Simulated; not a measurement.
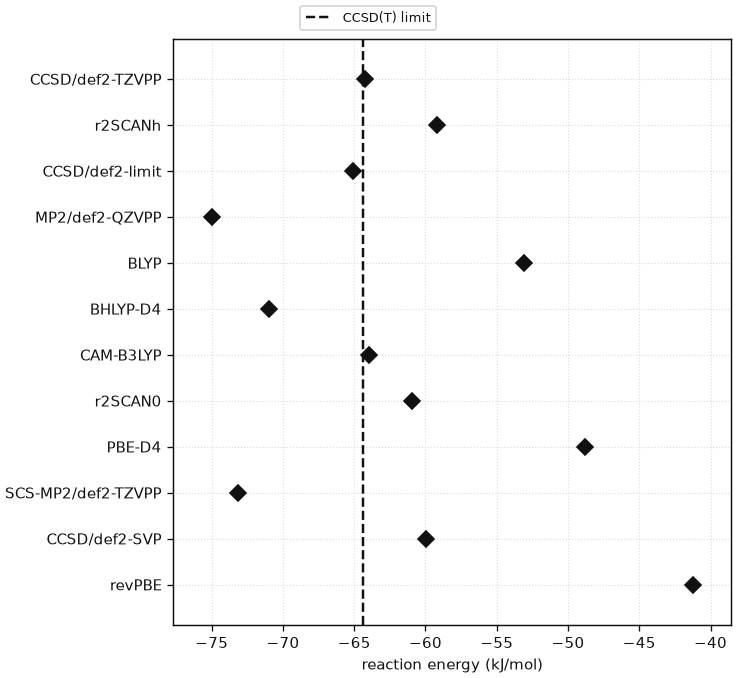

Electronic reaction energy of CH₇BOSi (COB[SiH3]) + C₂H₇N (CNC) → C₂H₉NSi (CN(C)[SiH3]) + CH₅BO (BOC) (SMILES in brackets) at several levels (functionals in def2-TZVPP unless a basis is named), isolated molecules at PBE0-D4 triple-zeta geometries, minima by their frequencies, no zero-point or thermal terms. The line is frozen-core CCSD(T) at the basis limit (MP2 extrapolated from triple and quadruple zeta, plus CCSD(T) less MP2 in a smaller set). No dispersion term is added to r2SCANh, BLYP, CAM-B3LYP, r2SCAN0 and revPBE. The distance of CCSD/def2-TZVPP, MP2/def2-QZVPP, SCS-MP2/def2-TZVPP and CCSD/def2-SVP to the limit includes basis error.

> What do zero-point energy and temperature add?

Zero-point change −3.7 kJ/mol; at 298.15 K and 1 bar the CCSD(T) limit plus thermal terms gives an enthalpy of reaction of −68.8 and a free energy of −65.9 kJ/mol (harmonic PBE0-D4 modes, ideal gas).

> Give the values.

```tsv
level	kJ/mol	less CCSD(T) limit
CCSD/def2-TZVPP	−64.2	0.2
r2SCANh	−59.2	5.2
CCSD/def2-limit	−65.1	−0.7
MP2/def2-QZVPP	−75.0	−10.6
BLYP	−53.1	11.3
BHLYP-D4	−71.0	−6.6
CAM-B3LYP	−63.9	0.4
r2SCAN0	−61.0	3.4
PBE-D4	−48.8	15.6
SCS-MP2/def2-TZVPP	−73.1	−8.7
CCSD/def2-SVP	−60.0	4.4
revPBE	−41.2	23.2
CCSD(T) limit	−64.4	0.0
```

Known limits of this run: one conformer of each flexible molecule.
